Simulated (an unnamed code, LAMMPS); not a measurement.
# A ladder of settings on liquid Mg at 1150 K (73 atoms), part 2 of 2

One fixed geometry of liquid Mg at 1150 K (73 atoms) is solved on a ladder of settings. A setting counts as converged where the r.m.s. difference of forces stays under 1 % of the r.m.s. force.

unnamed code; Kohn-Sham DFT, PBE, PAW (set soft_2), plane waves.

The cell: 73 Mg. The starting topology of bonds comes from the classical model.

So far. Step 5 (Cutoff 600 eV): Forces differ from the reference by 0.05 meV/Å r.m.s., 0.011 % of their size, well within a tolerance of 1 %; the energy by -0.20 meV/atom. It took 3.1 min and 7 cycles; the reference's time can't be set against it, since the two runs asked for unlike analyses.

## Step 6: Accuracy high

The program's preset is set to high. The cutoff stays at 420 eV, so this doesn't test the plane-wave basis.

Input file input.yaml:

```yaml
crystal:
  lattice:
    - [12.7533, 0.0, 0.0]
    - [0.0, 12.7533, 0.0]
    - [0.0, 0.0, 12.7533]
  atoms:
    [... the 73 atom lines of step 3 ...]
kpoints:
  mp_grid: { grid: [2, 2, 2] }
hamiltonian:
  xc: pbe
scf:
  occupations: { method: fermi_dirac, width: 0.1 }
output:
  forces: true
  stress: true
  populations: intrinsic
  dos:
    method: { smearing: { sigma: 0.08 } }
    de: 0.1
    projected: { site_lists: { Mg: [Mg] } }
  eigenvalues: true
accuracy: high
```

On the command line:

```sh
> dft run input.yaml --threads 8 --pin off --max-ram 15872MiB --backend cpu --events-out ev --progress --plain --runs-dir out
```

Numbers of over 12 decimals in the logs are rounded to 6 here.

Log:

```text
[...]
Crystal: 73 atoms, lattice volume = 2074.282 Å³
Basis set: ecut = 420 eV, 40651 PW (Γ), exchange–correlation on 200×200×200 points (8 copies of the dense FFT grid, shifted against one another)
Bands: 438, of which v1, the nominal top of the filled ones, is band 365 counted from 1 (364 counted from 0)
Symmetry: 1 space group operations
[...]
k-points: 8
[...]
SCF iter   1: F=—  HF=-140415.673011 eV  |F-HF|=—  |Δ(HF+E_count)|=         —  Δρ=1.39e-3  dr2=7.73e-1  ethr=1.77e-3  ⟨swp⟩=9.9  Hψ=15159  notcnv=0  defer=10
[...]
SCF iter   8: F=—  HF=-140415.639427 eV  |F-HF|=—  |Δ(HF+E_count)|=   1.83e-9  Δρ=1.69e-7  dr2=1.02e-9  ethr=2.15e-12  ⟨swp⟩=2.8  Hψ=6550  notcnv=0
SCF iter   9: F=-140415.639427 eV  HF=-140415.639427 eV  |F-HF|=1.16e-10  |Δ(HF+E_count)|=  5.82e-11  Δρ=3.73e-8  dr2=5.53e-11  ethr=1.00e-12  ⟨swp⟩=4.0  Hψ=9791  notcnv=0
SCF 1 converged in 9 iterations: F = -140415.639427 eV  dr2 = 5.53e-11
[...]
SCF converged after 9 iterations
Free energy (F): -140415.639427 eV
[...]
Internal energy: -140414.321163 eV  (E = F + TS)
E sigma→0 (E₀):  -140414.980295 eV
Entropy (-TS):   -1.318264 eV (-18.058 meV/atom)
Fermi energy:    3.936582 eV
[...]
Σ components = -140415.639427   (vs F -140415.639427, Δ=0.00e0)
--- Forces (eV/Å), atoms counted from 1 ---
  atom   1  Mg     0.25581327     0.50087843    -0.01550290
  atom   2  Mg     0.36210718    -0.45610370    -0.19543794
  atom   3  Mg     0.36797805    -0.38292891    -0.57635690
  atom   4  Mg    -0.55789271     0.17559917     0.26719072
[...]
atom  73  Mg    -0.30013238     0.48460111     0.13688780
  max |Σ_I F_I| component: 7.63e-7 eV/Å
--- Stress (GPa, compression-positive) ---
       -1.110394       0.168727      -0.221371
        0.168727      -0.262522      -0.299554
       -0.221371      -0.299554      -0.352093
  P = ⅓ Tr σ = -0.5750 GPa (-5.750 kbar)
--- Band table (eV; the first three rows and the last of 8) ---
[...]
--- intrinsic populations: 73 sites ---
  site symbol       q [e]
     0     Mg      9.9448
     1     Mg      9.9501
     2     Mg      9.9354
[...]
72     Mg      9.9519
  spilling = 0.004524 (of n_electrons = 730.000000)
```

Wall time 2 min (8 threads of Intel Xeon Platinum 8375C at 2.90GHz (Ice Lake), shared host); peak memory 13 GiB; 15 min of CPU time.

Forces differ from the reference by 0.002 meV/Å r.m.s., 4.0e-4 % of their size.

## Step 7: RPW86 exchange with PBE correlation+rVV10

The model changes to rPW86 exchange with PBE correlation+rVV10: the semilocal functional is swapped along with the treatment of dispersion, so the differences belong to both.

This step: Kohn-Sham DFT, rPW86 exchange with PBE correlation+rVV10, PAW (set soft_2), plane waves (unnamed code).

input.yaml: that of step 6 with these lines changed.

```diff
@@ -10,3 +10,4 @@
 hamiltonian:
-  xc: pbe
+  xc: { exchange: rpw86, correlation: pbe }
+  dispersion: rvv10
 scf:
@@ -22,2 +23 @@
   eigenvalues: true
-accuracy: high
```

Log:

```text
[...]
Crystal: 73 atoms, lattice volume = 2074.282 Å³
Basis set: ecut = 420 eV, 40651 PW (Γ), exchange–correlation on 192×192×192 points (8 copies of the dense FFT grid, shifted against one another)
Bands: 438, of which v1, the nominal top of the filled ones, is band 365 counted from 1 (364 counted from 0)
Symmetry: 1 space group operations
[...]
k-points: 8
[...]
rVV10 density: all electrons in the spheres
[...]
SCF iter   1: F=—  HF=-141053.576999 eV  |F-HF|=—  |Δ(HF+E_count)|=         —  Δρ=2.49e-3  dr2=9.05e-1  ethr=1.77e-3  ⟨swp⟩=9.8  Hψ=15137  notcnv=0  defer=10
[...]
SCF iter   7: F=—  HF=-141053.536421 eV  |F-HF|=—  |Δ(HF+E_count)|=   1.01e-6  Δρ=1.69e-6  dr2=1.17e-7  ethr=2.49e-10  ⟨swp⟩=2.0  Hψ=4630  notcnv=0  defer=13
SCF iter   8: F=-141053.536421 eV  HF=-141053.536421 eV  |F-HF|=2.62e-9  |Δ(HF+E_count)|=   9.87e-8  Δρ=4.71e-7  dr2=1.01e-8  ethr=1.37e-11  ⟨swp⟩=11.5  Hψ=13703  notcnv=0
SCF 1 converged in 8 iterations: F = -141053.536421 eV  dr2 = 1.01e-8
[...]
SCF converged after 8 iterations
Free energy (F): -141053.536421 eV
[...]
Internal energy: -141052.216067 eV  (E = F + TS)
E sigma→0 (E₀):  -141052.876244 eV
Entropy (-TS):   -1.320355 eV (-18.087 meV/atom)
Fermi energy:    3.893323 eV
[...]
Σ components = -141053.536421   (vs F -141053.536421, Δ=0.00e0)
--- Forces (eV/Å), atoms counted from 1 ---
  atom   1  Mg     0.25498760     0.49600680    -0.02129953
  atom   2  Mg     0.34110235    -0.44361425    -0.18719201
  atom   3  Mg     0.36150708    -0.38115048    -0.56754353
  atom   4  Mg    -0.53043396     0.16267498     0.24791060
[...]
atom  73  Mg    -0.31206774     0.46579945     0.11989646
  max |Σ_I F_I| component: 8.26e-5 eV/Å
--- Stress (GPa, compression-positive) ---
       -1.376271       0.144831      -0.201480
        0.144831      -0.548351      -0.286981
       -0.201480      -0.286981      -0.611457
  P = ⅓ Tr σ = -0.8454 GPa (-8.454 kbar)
--- Band table (eV; the first three rows and the last of 8) ---
[...]
--- intrinsic populations: 73 sites ---
  site symbol       q [e]
     0     Mg      9.9447
     1     Mg      9.9496
     2     Mg      9.9352
[...]
72     Mg      9.9530
  spilling = 0.004486 (of n_electrons = 730.000000)
```

Wall time 1.8 min (8 threads); peak memory 13 GiB; 14 min of CPU time.

Keys that differ from the reference: hamiltonian.dispersion = "rvv10", hamiltonian.xc removed, hamiltonian.xc.correlation = "pbe" and hamiltonian.xc.exchange = "rpw86".

Forces differ from the reference by 18 meV/Å r.m.s., 4.0 % of their size; the pressure by -0.27 GPa.

## Step 8: Cost against change

Each row is set against the plane-wave reference (Kohn-Sham DFT, PBE, PAW (set soft_2), plane waves; r.m.s. force component 0.457 eV/Å). Energies are set beside the reference only for runs with its functional, potentials and electron count. The program adds a Pulay correction for the finite basis to its stress, so pressure follows the cutoff otherwise than in a code without one. Times are for 8 threads of Intel Xeon Platinum 8375C at 2.90GHz (Ice Lake), shared host. The reference's time includes grids, which some other runs skip.

```csv
run,"Δ force, r.m.s. (meV/Å)",share of r.m.s. force (%),Δ energy (meV/atom),Δ pressure (GPa),cycles,time,host memory (GiB)
reference,-,-,-,-,7,1.9 min,12
cutoff 350 eV,0.148,0.0324,1.07,-0.0013,7,91 s,12
cutoff 600 eV,0.05,0.011,-0.197,-0.001,7,3.1 min,12
accuracy high,0.002,4.0e-4,0,0,9,2 min,13
rPW86 exchange with PBE correlation+rVV10,18.4,4.04,-,-0.270,8,1.8 min,13
```

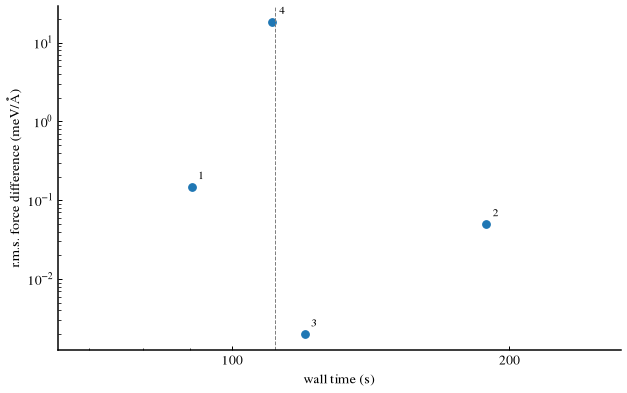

Force difference from the reference against wall time; the dashed line marks the reference's time. Points: 1 cutoff 350 eV; 2 cutoff 600 eV; 3 accuracy high; 4 rPW86 exchange with PBE correlation+rVV10.

## Step 9: What the reference run shows

With the settings judged, the reference run is read for its physics.

Neighbours are counted within 4.18 Å (Mg-Mg).

Length of the force by element and coordination:

```csv
element,coordination,atoms,mean length of the force (eV/Å),spread,least,most
Mg,all,73,0.663,0.432,0.0763,2.38
Mg,8,3,0.417,0.229,0.195,0.733
Mg,9,11,0.525,0.225,0.171,0.873
Mg,10,12,0.634,0.412,0.0763,1.42
Mg,11,17,0.742,0.443,0.192,1.83
Mg,12,20,0.657,0.427,0.224,2.08
Mg,13,8,0.637,0.229,0.290,0.975
Mg,14,2,1.47,0.910,0.556,2.38
```

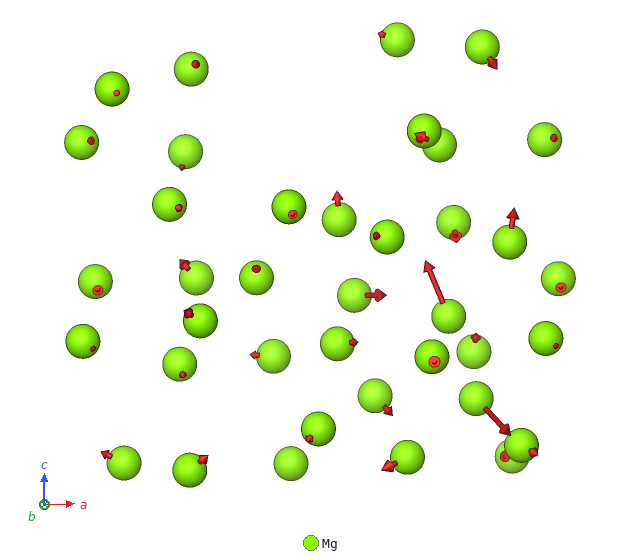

Forces as arrows; the longest in the cell is 2.38 eV/Å. Drawn is a slice 6 Å thick, seen along the normal of the ac plane.

Density of states as counts of states in windows of 1 eV (from the Fermi level), total and the larger projections:

```csv
from (eV),to (eV),total,Mg s
-14,-7,0.0,0.0
-7,-6,2.5,2.5
-6,-5,11.5,11.4
-5,-4,17.4,17.0
-4,-3,22.8,21.5
-3,-2,26.7,22.8
-2,-1,30.4,20.6
-1,0,36.6,14.7
0,1,35.8,9.9
1,2,41.2,7.0
```

The stored curve holds about 148 of the 730 electrons; the rest, give or take the few that broadening carries across the Fermi level, lie in deeper levels below its range.

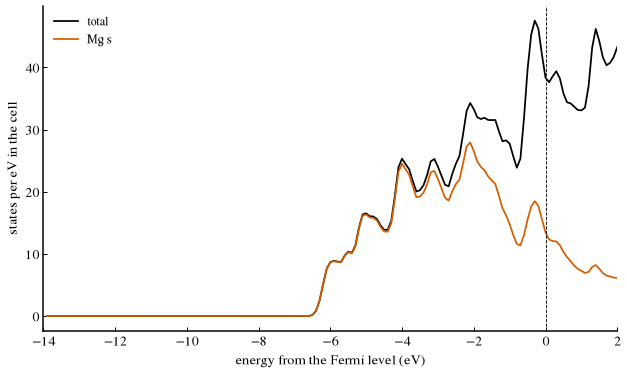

Total and projected density of states, with the broadening of the input.

The levels nearest the highest filled one (over half full), pooled over k-points and spins:

```csv
level less the highest filled one (eV),occupation
-0.0445,1.25
-0.0301,1.19
-0.0292,1.18
-0.0263,1.17
-0.0057,1.07
0,1.04
0.008,0.997
0.0149,0.963
0.0187,0.944
0.0209,0.933
0.0223,0.926
0.0305,0.886
```

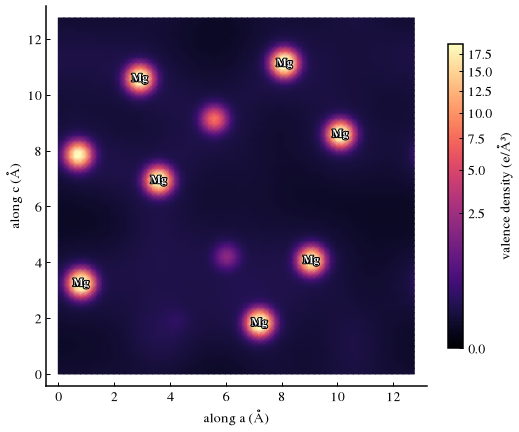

Valence density in the ac plane at fractional y = 0.354, with atoms of Mg within 0.2 Å of it. It is the smooth field of the valence electrons, not physical close to the nuclei. The map starts off the cell's origin, so that atoms lie inside it. The colour scale is stretched toward low values.

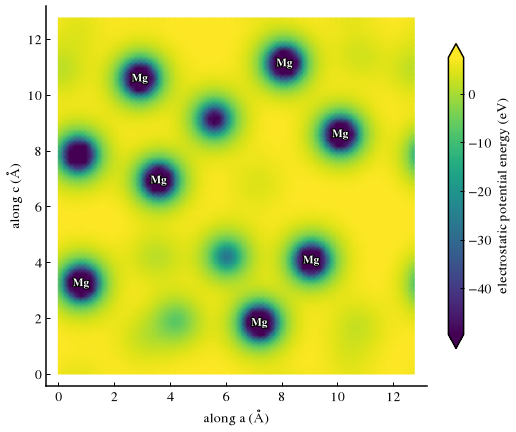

Electrostatic potential energy in the ac plane at fractional y = 0.354, with atoms of Mg within 0.2 Å of it. With pseudopotentials it is smooth inside the atoms' cores, unlike the true potential. The map starts off the cell's origin, so that atoms lie inside it.

## Step 10: Distances and neighbours

These statistics describe the geometry on which the runs were made.

Density 1.42 g/cm³, 28.41 Å³ an atom.

Pair distribution function in bins of 0.2 Å:

```csv
r (Å),total
2.30,0.06
2.50,0.10
2.70,0.54
2.90,1.90
3.10,2.31
3.30,2.23
3.50,1.85
3.70,1.20
3.90,0.69
4.10,0.48
4.30,0.60
4.50,0.61
4.70,0.84
4.90,0.91
5.10,0.86
5.30,0.77
5.50,0.92
5.70,1.46
5.90,1.20
6.10,1.32
6.30,1.04
```

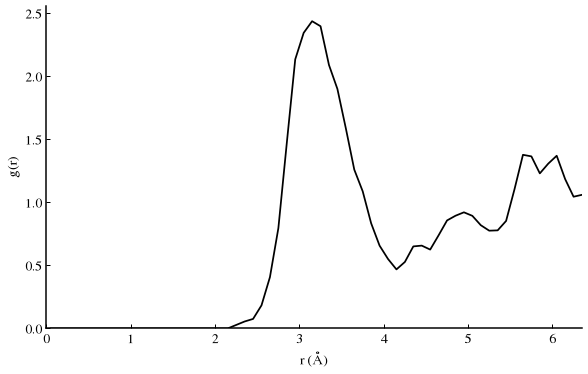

Pair distribution functions, lightly smoothed.

Bonds by pair of elements; cutoffs follow the first minimum of g(r), held within bounds set by covalent radii, and pairs that aren't listed don't count as bonded:

```csv
pair A-B,cutoff (Å),bonds,mean length (Å),spread (Å),shortest (Å),B about A,A about B
Mg-Mg,4.18,401,3.37,0.364,2.39,11.0,11.0
```

How many atoms have how many bonded neighbours:

```csv
element,mean,8,9,10,11,12,13,14
Mg,11.0,3,11,12,17,20,8,2
```

The first maximum of g(r) stands at about 3.2 Å. By these cutoffs 27 % of Mg atoms have 12 bonded neighbours.

Local excerpt of 16 atoms (numbers count through the whole input) about Mg50, which has 9 bonded neighbours where the commonest count for Mg is 12; x, y, z are measured from there.

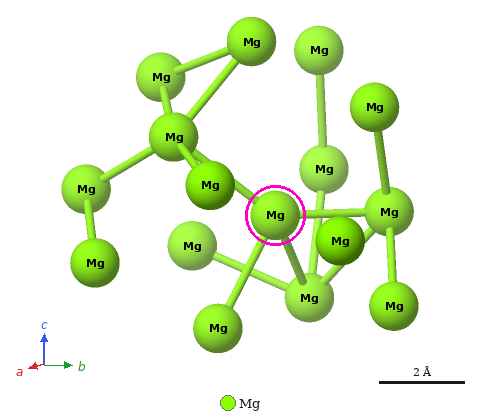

The atoms of the table, within 4.7 Å (arrows a, b, c point along x, y, z); some may hide others; the central atom is ringed.

```csv
atom,x,y,z,distance (Å),bonds,Fx,Fy,Fz (eV/Å)
Mg50,0.00,0.00,0.00,0.00,9,0.44,-0.32,0.40
Mg4,-1.66,2.22,0.01,2.77,10,-0.56,0.18,0.27
Mg28,1.09,-1.01,-2.63,3.02,8,0.08,-0.17,0.05
Mg65,-2.15,-0.06,-2.22,3.09,11,0.09,0.22,-0.08
Mg30,1.45,-1.99,1.94,3.14,10,0.58,-0.15,-0.13
Mg73,-1.57,-2.84,-1.06,3.41,12,-0.30,0.48,0.14
Mg64,-0.10,2.53,2.70,3.70,9,0.04,-0.27,-0.20
Mg18,3.54,-0.12,1.13,3.71,9,-0.25,-0.28,-0.22
Mg2,-3.64,-0.35,0.66,3.72,12,0.36,-0.46,-0.20
Mg35,0.26,3.19,-1.97,3.76,9,0.08,-0.39,0.15
Mg56,0.26,-0.50,4.16,4.20,10,-0.38,0.52,0.22
Mg7,3.00,3.01,-0.10,4.25,10,-0.05,-0.05,0.01
Mg6,-0.81,-3.33,3.04,4.57,9,-0.78,0.34,-0.19
Mg52,0.88,-4.51,0.50,4.63,10,-0.20,0.14,-0.06
Mg14,-2.96,-0.18,3.59,4.65,12,0.14,-0.15,-0.10
Mg49,3.34,-3.20,-0.91,4.71,11,-0.17,0.36,0.15
```

The column of bonds counts only the pairs Mg-Mg within 4.18 Å; other neighbours, such as metal atoms beside each other in a compound, aren't counted, and periodic images can show an atom twice.

## Step 11: Summary of results

| Item | Value |
| --- | --- |
| free energy per atom | -1923.5019 eV/atom |
| pressure | -0.575 GPa |
| r.m.s. force component | 0.457 eV/Å |
| wall time of the 5 DFT runs | 10 min |

What this shows: Tightening the reference moves its forces by 0.011 % with a cutoff of 600 eV and 4.0e-4 % with the preset high at the same cutoff, within the tolerance. No finished run tests a denser k-mesh on its own, so convergence there is open, and in a cell without a clear gap sampling can be the largest error. Of the other numerical variants, cutoff 350 eV (0.032 %) stays within 1 % of the reference. The change to rPW86 exchange with PBE correlation+rVV10 moves the forces by 18 meV/Å r.m.s. (4.0 %).

130 levels are partly filled, by over 2 % (on the run's k-points), as in a metal. Counting bonds as in the table, 27 % of Mg atoms have 12 bonded neighbours.

Caveats: The force components of 0.46 eV/Å r.m.s. hold both thermal displacement and the mismatch between the potential that made the cell and DFT. The pressure of a single frame lacks the kinetic term.

[Logs are printed without paths, hosts, clocks, repeated set-up lines and the standing remarks that a program may print on its own settings, such as how far it seeks lower states.]

[Hosts, paths, dates, database ids (printed as entryN), source tags and the programs' standing remarks are cut or masked in the printed files.]
